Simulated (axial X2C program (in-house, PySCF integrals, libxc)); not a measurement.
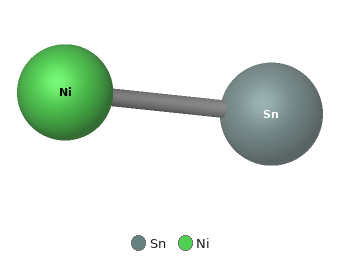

Fig. 1: The molecule at the reference distance of 2.461 Å.

## Relativistic diatomic calculation for SnNi

System: SnNi, single determinant with Ω = 3.
Method: M06, two-component X2C with atomic mean-field Coulomb and Gaunt terms, Sn dyall-cv3z, Ni dyall-cv3z (cores contracted) (axial X2C program (in-house, PySCF integrals, libxc)).

### The input
```
{"zs": [50, 28], "q": 0, "bas": ["dyall-cv3z", "dyall-cv3z"], "levels": ["PBE0", "HF", "M06"], "cc": true, "r0": 2.5, "thr": -1.0, "nmax": 90, "npts": 10, "nst": 2, "ntry": 6}
```

The line is the task of a batch: nuclear charges, charge, bases, the levels to run, a first guess of the distance and further settings. This report covers M06 with spin-orbit coupling. The log is that of the reference distance 2.461 Å.

The run was one of a batch that the task file lists, launched with:
```bash
python <driver script> task.json out
```

### Output
```
two-component X2C + atomic mean field  M06
basis functions 234  fitting functions 1248  grid points 5802
iter        total energy     max residual
   1      -7694.315772945     1.90e-01
   2      -7694.322877250     1.84e-02
   3      -7694.323140011     5.00e-02
   4      -7694.323596300     1.98e-02
   5      -7694.325031170     3.21e-02
   6      -7694.325912924     6.19e-03
   7      -7694.325955397     1.14e-03
   8      -7694.325967075     1.14e-03
   9      -7694.325968859     1.29e-04
  10      -7694.325969390     2.31e-04
  11      -7694.325969533     5.88e-05
  12      -7694.325969573     7.40e-06
  13      -7694.325969576     5.56e-06
converged
one-electron -11197.41476020  Coulomb 3436.67632494  exact exchange -61.06523380  xc functional -169.58875799  nuclear repulsion 301.03539020  atomic mean-field constant -3.96893273
```

### The points of the curve

```csv
R (Å),E (hartree),"dipole (D; origin at the first atom, positive when the second is positive)",highest filled (eV),lowest empty (eV)
2.313,−7694.321652,−0.25,−4.68,−3.08
2.387,−7694.324832,−0.33,−4.68,−3.08
2.461,−7694.325970,−0.43,−4.68,−3.08
2.547,−7694.325389,−0.55,−4.69,−3.09
2.633,−7694.323342,−0.68,−4.71,−3.10
```

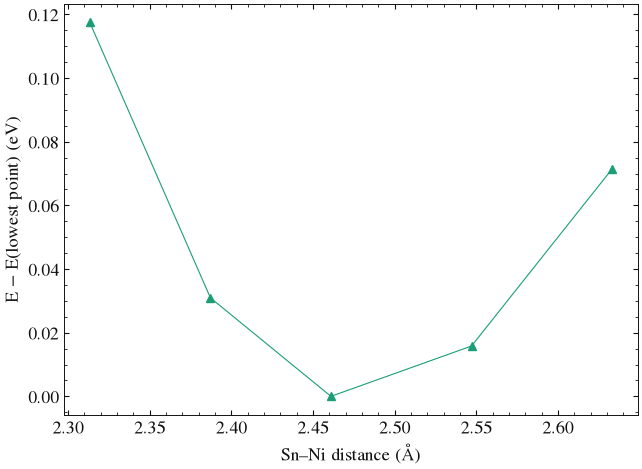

Fig. 2: Energy at 5 bond lengths, for one set of occupations held fixed; the line joins the points. A polynomial of degree 3 through 5 points gives rₑ = 2.476 Å, ωₑ = 223.2 cm⁻¹ and Bₑ = 0.07041 cm⁻¹. The minimum lies 2.04 eV below Sn + Ni, each computed as one determinant at the same level.

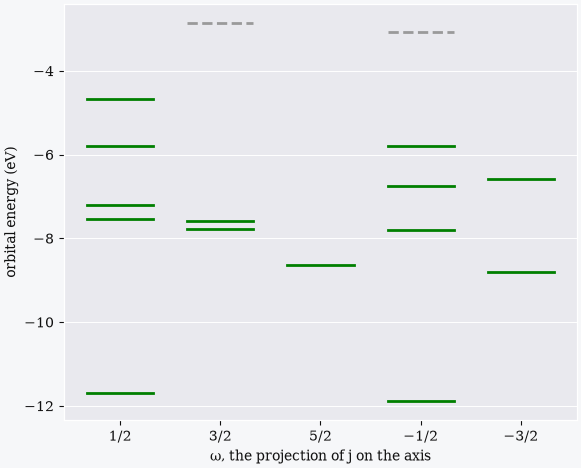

Fig. 3: Orbital energies near the frontier at 2.46 Å, filled (solid) and empty (dashed). The highest filled spinor (1/2; 81 % Sn p, 11 % Ni p) lies at −4.68 eV, the lowest empty one (−1/2; 81 % Sn p, 13 % Ni p) at −3.08 eV.

### Results in brief

- outcome: converged
- bond length rₑ: 2.476 Å
- ωₑ: 223.2 cm⁻¹
- energy at the minimum: −7694.32600 hartree
- depth below the fragments: 2.04 eV
- hardware: 1 thread of INTEL XEON PLATINUM @ 2.30GHz (Emerald Rapids), 24 GiB of memory available, shared host
- wall time: 12 s
- peak memory: 0.97 GiB

### Remarks

Limits: 5 of the 10 points asked for were kept.
